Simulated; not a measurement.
## Molecular dynamics of GeH₃OF (part 1 of 3)

GeH₃OF, computed with RKS PBE0/def2-SVP.

It belongs to a series of runs on one base structure; here: dynamics from the highest image of the converged band. Figures and captions count atoms from 1; the log counts them from 0 in places.

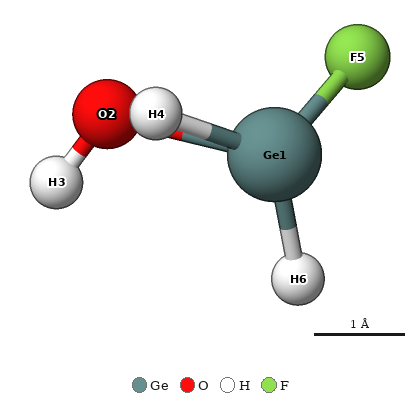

The structure as given in the input (ball-and-stick view, seen at a tilt; atoms are numbered from 1 in the order of the input). Sticks mark near contacts.

Results in brief:

```tsv
quantity	value
outcome	finished
mean temperature over the second half	2605 K
trajectory	200 steps, 100 fs
ensemble	nve
temperature in the input	300.0 K
time step	0.5 fs
potential energy (last step)	−61308.0048 eV
mean-field energy (last step)	−61308.0048 eV
largest force (length of the vector) (last step)	3.802 eV/Å
hardware	1 thread of Arm Neoverse V1, 24 GiB of memory available, shared host
wall time	8.2 min
peak memory	0.14 GiB
```

Notes:

So short a trajectory is not equilibrated.

Input:
```yaml
crystal:
  periodic: [false, false, false]
  atoms:
    - { symbol: Ge, position_ang: [0.208146, -0.015015, -0.329807] }
    - { symbol: O, position_ang: [0.720773, 0.179512, 1.568595] }
    - { symbol: H, position_ang: [0.578859, -0.610166, 2.114666] }
    - { symbol: H, position_ang: [1.60772, -0.002993, 0.493074] }
    - { symbol: F, position_ang: [-0.740756, 1.419401, -0.619951] }
    - { symbol: H, position_ang: [-0.862841, -1.146038, -0.343377] }
basis:
  gaussian: { orbitals: def2-SVP }
hamiltonian:
  xc: pbe0
md:
  timestep: 0.5
  n_steps: 200
  ensemble: nve
  temperature: 300.0
  initial_velocities: maxwell_boltzmann
  seed: 4560
```

Launched with:
```bash
dft run input.yaml --threads 1 --pin off --max-ram 2048MiB --backend cpu --events-out ev --progress --plain --runs-dir out
```

Log:
```
Engine: dft, aarch64-unknown-linux-gnu
Functional definition: PBE0
  parameter a = 0.25
  parameter kappa = 0.804
  parameter beta = 0.06672455060314922
  exchange = (1 - a)*pbe_x(kappa = kappa, mu = beta*pi^2/3) + a*exact_x
  correlation = pbe_c(beta = beta)
784 factors; integrals over basis functions are off by at most 3.6e-4 eV
mean field evaluation 1: about -61301.2252 eV, gradient 5.7e1 eV
mean field evaluation 2: about -61273.2249 eV, gradient 1.3e2 eV
mean field evaluation 4: about -61306.7014 eV, gradient 1.1e1 eV
mean field evaluation 8: about -61306.9038 eV, gradient 7.2e-2 eV
mean field -61306.90380535 eV, -2252.9871595346 hartree, gradient 3.9e-5 eV, S^2 0.000000; 0 other end points of the search recorded, 0 dependent functions left out
the calculation of the forces begins
reference -61306.90382676 eV, -2252.9871603215 hartree; 26, 26 occupied and 49, 49 virtual orbitals, 784 factors
md step     0: t =     0.00 fs  T =   300.0 K  F+E_penalty+E_count = -61306.90380535 eV  E_kin = 0.155112 eV  conserved = -61306.74869335 eV  (26 SCF iters)
these checks for a lower state are left out or cut short: starts, cluster_reference, orbital_swaps, neighbouring_geometries, increment
784 factors; integrals over basis functions are off by at most 3.6e-4 eV
mean field evaluation 16: about -61306.8933 eV, gradient 6.3e-1 eV
mean field -61306.90175609 eV, -2252.9870842257 hartree, gradient 9.3e-6 eV, S^2 0.000000; 0 other end points of the search recorded, 0 dependent functions left out
the calculation of the forces begins
reference -61306.90177746 eV, -2252.9870850113 hartree; 26, 26 occupied and 49, 49 virtual orbitals, 784 factors
md step     1: t =     0.50 fs  T =   296.1 K  F+E_penalty+E_count = -61306.90175609 eV  E_kin = 0.153082 eV  conserved = -61306.74867407 eV  (31 SCF iters)
[... from here on the SCF iterations and repeated set-up lines of each step are left out, up to the last step ...]
md step     2: t =     1.00 fs  T =   285.0 K  F+E_penalty+E_count = -61306.89599405 eV  E_kin = 0.147381 eV  conserved = -61306.74861290 eV  (31 SCF iters)
md step     3: t =     1.50 fs  T =   268.7 K  F+E_penalty+E_count = -61306.88747610 eV  E_kin = 0.138947 eV  conserved = -61306.74852866 eV  (31 SCF iters)
md step     4: t =     2.00 fs  T =   249.6 K  F+E_penalty+E_count = -61306.87749924 eV  E_kin = 0.129048 eV  conserved = -61306.74845132 eV  (31 SCF iters)
md step     5: t =     2.50 fs  T =   229.9 K  F+E_penalty+E_count = -61306.86726922 eV  E_kin = 0.118868 eV  conserved = -61306.74840085 eV  (31 SCF iters)
md step     6: t =     3.00 fs  T =   211.2 K  F+E_penalty+E_count = -61306.85758140 eV  E_kin = 0.109200 eV  conserved = -61306.74838175 eV  (31 SCF iters)
md step     7: t =     3.50 fs  T =   194.1 K  F+E_penalty+E_count = -61306.84875107 eV  E_kin = 0.100370 eV  conserved = -61306.74838140 eV  (25 SCF iters)
md step     8: t =     4.00 fs  T =   178.7 K  F+E_penalty+E_count = -61306.84079520 eV  E_kin = 0.092413 eV  conserved = -61306.74838231 eV  (24 SCF iters)
md step     9: t =     4.50 fs  T =   165.0 K  F+E_penalty+E_count = -61306.83370323 eV  E_kin = 0.085331 eV  conserved = -61306.74837259 eV  (25 SCF iters)
md step    10: t =     5.00 fs  T =   153.3 K  F+E_penalty+E_count = -61306.82762383 eV  E_kin = 0.079272 eV  conserved = -61306.74835154 eV  (25 SCF iters)
md step    11: t =     5.50 fs  T =   144.2 K  F+E_penalty+E_count = -61306.82288079 eV  E_kin = 0.074553 eV  conserved = -61306.74832732 eV  (25 SCF iters)
md step    12: t =     6.00 fs  T =   138.4 K  F+E_penalty+E_count = -61306.81984905 eV  E_kin = 0.071539 eV  conserved = -61306.74831049 eV  (25 SCF iters)
md step    13: t =     6.50 fs  T =   136.3 K  F+E_penalty+E_count = -61306.81878830 eV  E_kin = 0.070480 eV  conserved = -61306.74830844 eV  (26 SCF iters)
md step    14: t =     7.00 fs  T =   138.1 K  F+E_penalty+E_count = -61306.81973015 eV  E_kin = 0.071410 eV  conserved = -61306.74832058 eV  (31 SCF iters)
md step    15: t =     7.50 fs  T =   143.4 K  F+E_penalty+E_count = -61306.82248561 eV  E_kin = 0.074147 eV  conserved = -61306.74833842 eV  (31 SCF iters)
md step    16: t =     8.00 fs  T =   151.7 K  F+E_penalty+E_count = -61306.82678630 eV  E_kin = 0.078439 eV  conserved = -61306.74834731 eV  (30 SCF iters)
md step    17: t =     8.50 fs  T =   162.8 K  F+E_penalty+E_count = -61306.83252689 eV  E_kin = 0.084200 eV  conserved = -61306.74832737 eV  (30 SCF iters)
md step    18: t =     9.00 fs  T =   177.5 K  F+E_penalty+E_count = -61306.84004705 eV  E_kin = 0.091779 eV  conserved = -61306.74826807 eV  (27 SCF iters)
md step    19: t =     9.50 fs  T =   197.6 K  F+E_penalty+E_count = -61306.85031571 eV  E_kin = 0.102147 eV  conserved = -61306.74816903 eV  (31 SCF iters)
md step    20: t =    10.00 fs  T =   226.1 K  F+E_penalty+E_count = -61306.86493139 eV  E_kin = 0.116886 eV  conserved = -61306.74804544 eV  (30 SCF iters)
md step    21: t =    10.50 fs  T =   266.8 K  F+E_penalty+E_count = -61306.88588591 eV  E_kin = 0.137963 eV  conserved = -61306.74792265 eV  (30 SCF iters)
md step    22: t =    11.00 fs  T =   323.7 K  F+E_penalty+E_count = -61306.91517816 eV  E_kin = 0.167354 eV  conserved = -61306.74782366 eV  (30 SCF iters)
md step    23: t =    11.50 fs  T =   399.8 K  F+E_penalty+E_count = -61306.95446700 eV  E_kin = 0.206710 eV  conserved = -61306.74775740 eV  (30 SCF iters)
md step    24: t =    12.00 fs  T =   497.5 K  F+E_penalty+E_count = -61307.00494297 eV  E_kin = 0.257227 eV  conserved = -61306.74771572 eV  (31 SCF iters)
md step    25: t =    12.50 fs  T =   618.5 K  F+E_penalty+E_count = -61307.06745872 eV  E_kin = 0.319776 eV  conserved = -61306.74768261 eV  (30 SCF iters)
md step    26: t =    13.00 fs  T =   764.2 K  F+E_penalty+E_count = -61307.14278201 eV  E_kin = 0.395134 eV  conserved = -61306.74764832 eV  (30 SCF iters)
md step    27: t =    13.50 fs  T =   936.4 K  F+E_penalty+E_count = -61307.23175928 eV  E_kin = 0.484142 eV  conserved = -61306.74761759 eV  (29 SCF iters)
md step    28: t =    14.00 fs  T =  1136.5 K  F+E_penalty+E_count = -61307.33525019 eV  E_kin = 0.587639 eV  conserved = -61306.74761130 eV  (29 SCF iters)
md step    29: t =    14.50 fs  T =  1365.8 K  F+E_penalty+E_count = -61307.45382173 eV  E_kin = 0.706165 eV  conserved = -61306.74765663 eV  (29 SCF iters)
md step    30: t =    15.00 fs  T =  1623.7 K  F+E_penalty+E_count = -61307.58732370 eV  E_kin = 0.839542 eV  conserved = -61306.74778185 eV  (29 SCF iters)
md step    31: t =    15.50 fs  T =  1907.9 K  F+E_penalty+E_count = -61307.73448546 eV  E_kin = 0.986486 eV  conserved = -61306.74799985 eV  (29 SCF iters)
md step    32: t =    16.00 fs  T =  2213.4 K  F+E_penalty+E_count = -61307.89270107 eV  E_kin = 1.144394 eV  conserved = -61306.74830662 eV  (29 SCF iters)
md step    33: t =    16.50 fs  T =  2532.5 K  F+E_penalty+E_count = -61308.05807856 eV  E_kin = 1.309399 eV  conserved = -61306.74867912 eV  (29 SCF iters)
md step    34: t =    17.00 fs  T =  2856.1 K  F+E_penalty+E_count = -61308.22577679 eV  E_kin = 1.476696 eV  conserved = -61306.74908123 eV  (29 SCF iters)
md step    35: t =    17.50 fs  T =  3174.0 K  F+E_penalty+E_count = -61308.39053816 eV  E_kin = 1.641063 eV  conserved = -61306.74947554 eV  (29 SCF iters)
md step    36: t =    18.00 fs  T =  3476.4 K  F+E_penalty+E_count = -61308.54725213 eV  E_kin = 1.797421 eV  conserved = -61306.74983099 eV  (29 SCF iters)
md step    37: t =    18.50 fs  T =  3754.6 K  F+E_penalty+E_count = -61308.69139129 eV  E_kin = 1.941254 eV  conserved = -61306.75013723 eV  (26 SCF iters)
md step    38: t =    19.00 fs  T =  4001.1 K  F+E_penalty+E_count = -61308.81914758 eV  E_kin = 2.068744 eV  conserved = -61306.75040336 eV  (28 SCF iters)
md step    39: t =    19.50 fs  T =  4209.9 K  F+E_penalty+E_count = -61308.92730270 eV  E_kin = 2.176664 eV  conserved = -61306.75063840 eV  (27 SCF iters)
md step    40: t =    20.00 fs  T =  4375.4 K  F+E_penalty+E_count = -61309.01307884 eV  E_kin = 2.262242 eV  conserved = -61306.75083711 eV  (28 SCF iters)
md step    41: t =    20.50 fs  T =  4493.3 K  F+E_penalty+E_count = -61309.07418299 eV  E_kin = 2.323205 eV  conserved = -61306.75097792 eV  (28 SCF iters)
md step    42: t =    21.00 fs  T =  4560.7 K  F+E_penalty+E_count = -61309.10911751 eV  E_kin = 2.358087 eV  conserved = -61306.75103093 eV  (29 SCF iters)
md step    43: t =    21.50 fs  T =  4577.3 K  F+E_penalty+E_count = -61309.11761129 eV  E_kin = 2.366634 eV  conserved = -61306.75097739 eV  (28 SCF iters)
md step    44: t =    22.00 fs  T =  4545.2 K  F+E_penalty+E_count = -61309.10089088 eV  E_kin = 2.350069 eV  conserved = -61306.75082169 eV  (28 SCF iters)
md step    45: t =    22.50 fs  T =  4469.7 K  F+E_penalty+E_count = -61309.06162082 eV  E_kin = 2.311031 eV  conserved = -61306.75058941 eV  (29 SCF iters)
md step    46: t =    23.00 fs  T =  4357.9 K  F+E_penalty+E_count = -61309.00351851 eV  E_kin = 2.253201 eV  conserved = -61306.75031717 eV  (28 SCF iters)
md step    47: t =    23.50 fs  T =  4217.8 K  F+E_penalty+E_count = -61308.93079144 eV  E_kin = 2.180748 eV  conserved = -61306.75004372 eV  (28 SCF iters)
md step    48: t =    24.00 fs  T =  4057.3 K  F+E_penalty+E_count = -61308.84757416 eV  E_kin = 2.097779 eV  conserved = -61306.74979546 eV  (28 SCF iters)
md step    49: t =    24.50 fs  T =  3883.5 K  F+E_penalty+E_count = -61308.75753016 eV  E_kin = 2.007944 eV  conserved = -61306.74958588 eV  (29 SCF iters)
md step    50: t =    25.00 fs  T =  3702.4 K  F+E_penalty+E_count = -61308.66368066 eV  E_kin = 1.914269 eV  conserved = -61306.74941137 eV  (29 SCF iters)
md step    51: t =    25.50 fs  T =  3518.5 K  F+E_penalty+E_count = -61308.56847524 eV  E_kin = 1.819217 eV  conserved = -61306.74925803 eV  (28 SCF iters)
md step    52: t =    26.00 fs  T =  3336.1 K  F+E_penalty+E_count = -61308.47401899 eV  E_kin = 1.724909 eV  conserved = -61306.74911035 eV  (29 SCF iters)
md step    53: t =    26.50 fs  T =  3159.1 K  F+E_penalty+E_count = -61308.38232235 eV  E_kin = 1.633359 eV  conserved = -61306.74896295 eV  (28 SCF iters)
md step    54: t =    27.00 fs  T =  2991.2 K  F+E_penalty+E_count = -61308.29540292 eV  E_kin = 1.546577 eV  conserved = -61306.74882546 eV  (29 SCF iters)
md step    55: t =    27.50 fs  T =  2836.2 K  F+E_penalty+E_count = -61308.21513397 eV  E_kin = 1.466411 eV  conserved = -61306.74872303 eV  (29 SCF iters)
md step    56: t =    28.00 fs  T =  2696.5 K  F+E_penalty+E_count = -61308.14287476 eV  E_kin = 1.394194 eV  conserved = -61306.74868087 eV  (25 SCF iters)
md step    57: t =    28.50 fs  T =  2573.1 K  F+E_penalty+E_count = -61308.07909951 eV  E_kin = 1.330392 eV  conserved = -61306.74870776 eV  (29 SCF iters)
md step    58: t =    29.00 fs  T =  2465.0 K  F+E_penalty+E_count = -61308.02327502 eV  E_kin = 1.274486 eV  conserved = -61306.74878916 eV  (29 SCF iters)
md step    59: t =    29.50 fs  T =  2369.6 K  F+E_penalty+E_count = -61307.97409003 eV  E_kin = 1.225197 eV  conserved = -61306.74889309 eV  (29 SCF iters)
md step    60: t =    30.00 fs  T =  2284.0 K  F+E_penalty+E_count = -61307.92991315 eV  E_kin = 1.180919 eV  conserved = -61306.74899366 eV  (29 SCF iters)
md step    61: t =    30.50 fs  T =  2205.1 K  F+E_penalty+E_count = -61307.88919644 eV  E_kin = 1.140116 eV  conserved = -61306.74908069 eV  (29 SCF iters)
md step    62: t =    31.00 fs  T =  2130.3 K  F+E_penalty+E_count = -61307.85063330 eV  E_kin = 1.101470 eV  conserved = -61306.74916304 eV  (29 SCF iters)
md step    63: t =    31.50 fs  T =  2057.4 K  F+E_penalty+E_count = -61307.81302869 eV  E_kin = 1.063768 eV  conserved = -61306.74926089 eV  (29 SCF iters)
md step    64: t =    32.00 fs  T =  1983.6 K  F+E_penalty+E_count = -61307.77499922 eV  E_kin = 1.025605 eV  conserved = -61306.74939450 eV  (29 SCF iters)
md step    65: t =    32.50 fs  T =  1905.3 K  F+E_penalty+E_count = -61307.73468598 eV  E_kin = 0.985113 eV  conserved = -61306.74957305 eV  (29 SCF iters)
md step    66: t =    33.00 fs  T =  1817.8 K  F+E_penalty+E_count = -61307.68965877 eV  E_kin = 0.939876 eV  conserved = -61306.74978273 eV  (29 SCF iters)
md step    67: t =    33.50 fs  T =  1715.9 K  F+E_penalty+E_count = -61307.63717027 eV  E_kin = 0.887189 eV  conserved = -61306.74998114 eV  (29 SCF iters)
md step    68: t =    34.00 fs  T =  1595.2 K  F+E_penalty+E_count = -61307.57487565 eV  E_kin = 0.824783 eV  conserved = -61306.75009243 eV  (28 SCF iters)
md step    69: t =    34.50 fs  T =  1454.5 K  F+E_penalty+E_count = -61307.50205189 eV  E_kin = 0.752038 eV  conserved = -61306.75001434 eV  (29 SCF iters)
md step    70: t =    35.00 fs  T =  1298.7 K  F+E_penalty+E_count = -61307.42114581 eV  E_kin = 0.671497 eV  conserved = -61306.74964883 eV  (29 SCF iters)
md step    71: t =    35.50 fs  T =  1141.5 K  F+E_penalty+E_count = -61307.33915251 eV  E_kin = 0.590191 eV  conserved = -61306.74896164 eV  (28 SCF iters)
md step    72: t =    36.00 fs  T =  1005.5 K  F+E_penalty+E_count = -61307.26793374 eV  E_kin = 0.519887 eV  conserved = -61306.74804714 eV  (29 SCF iters)
md step    73: t =    36.50 fs  T =   919.4 K  F+E_penalty+E_count = -61307.22250646 eV  E_kin = 0.475341 eV  conserved = -61306.74716557 eV  (29 SCF iters)
md step    74: t =    37.00 fs  T =   909.5 K  F+E_penalty+E_count = -61307.21693251 eV  E_kin = 0.470262 eV  conserved = -61306.74667074 eV  (26 SCF iters)
md step    75: t =    37.50 fs  T =   990.5 K  F+E_penalty+E_count = -61307.25896771 eV  E_kin = 0.512133 eV  conserved = -61306.74683422 eV  (29 SCF iters)
md step    76: t =    38.00 fs  T =  1157.4 K  F+E_penalty+E_count = -61307.34609242 eV  E_kin = 0.598426 eV  conserved = -61306.74766652 eV  (29 SCF iters)
md step    77: t =    38.50 fs  T =  1385.9 K  F+E_penalty+E_count = -61307.46545015 eV  E_kin = 0.716559 eV  conserved = -61306.74889111 eV  (29 SCF iters)
md step    78: t =    39.00 fs  T =  1639.9 K  F+E_penalty+E_count = -61307.59801025 eV  E_kin = 0.847907 eV  conserved = -61306.75010340 eV  (29 SCF iters)
md step    79: t =    39.50 fs  T =  1883.2 K  F+E_penalty+E_count = -61307.72465116 eV  E_kin = 0.973671 eV  conserved = -61306.75098045 eV  (28 SCF iters)
md step    80: t =    40.00 fs  T =  2088.2 K  F+E_penalty+E_count = -61307.83110204 eV  E_kin = 1.079708 eV  conserved = -61306.75139365 eV  (29 SCF iters)
md step    81: t =    40.50 fs  T =  2240.9 K  F+E_penalty+E_count = -61307.91003238 eV  E_kin = 1.158638 eV  conserved = -61306.75139436 eV  (29 SCF iters)
md step    82: t =    41.00 fs  T =  2339.0 K  F+E_penalty+E_count = -61307.96046880 eV  E_kin = 1.209351 eV  conserved = -61306.75111748 eV  (29 SCF iters)
md step    83: t =    41.50 fs  T =  2388.9 K  F+E_penalty+E_count = -61307.98584393 eV  E_kin = 1.235138 eV  conserved = -61306.75070611 eV  (29 SCF iters)
md step    84: t =    42.00 fs  T =  2401.4 K  F+E_penalty+E_count = -61307.99187067 eV  E_kin = 1.241607 eV  conserved = -61306.75026327 eV  (29 SCF iters)
md step    85: t =    42.50 fs  T =  2388.8 K  F+E_penalty+E_count = -61307.98494051 eV  E_kin = 1.235095 eV  conserved = -61306.74984546 eV  (29 SCF iters)
md step    86: t =    43.00 fs  T =  2363.0 K  F+E_penalty+E_count = -61307.97122153 eV  E_kin = 1.221747 eV  conserved = -61306.74947432 eV  (29 SCF iters)
```
